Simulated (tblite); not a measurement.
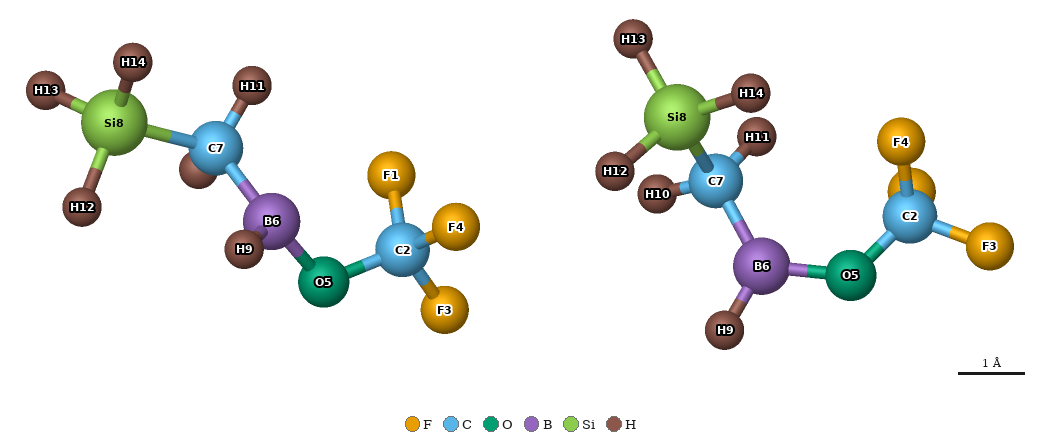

Two geometries of C$_{2}$H$_{6}$BF$_{3}$OSi, drawn at one scale. One is the start of a relaxation, the other its converged end. Style: ball-and-stick. Shown from a free direction.

Computed with tblite, GFN2-xTB geometry optimisation, gas phase. 

Q: Which one is relaxed?

A: The right one is the relaxed one. After 174 geometry steps the energy has fallen by 108.0 kJ/mol. The atom that moves furthest after the best rigid fit is H9 (1.98 Å). By element the largest moves are H 1.98 Å, F 1.83 Å, B 1.07 Å, C 0.71 Å, Si 0.69 Å, O 0.32 Å. Some distances before and after: O5–B6 1.461 → 1.380 Å, C7–Si8 1.857 → 1.925 Å, C2–O5 1.365 → 1.307 Å, C2–F3 1.384 → 1.335 Å. Bond angles that change, for instance: C2–O5–B6 114.7° → 125.9°, C7–B6–H9 117.4° → 123.8°, O5–B6–C7 119.3° → 124.7°. Among other motions, groups turn about C7–Si8 by about 25°.

Run time: the GFN2-xTB geometry optimisation behind this (14 atoms in its input) took 0.9 s (wall time) on one thread of Arm Neoverse V2, with a peak memory of 0.18 GiB. The host was shared with other jobs.
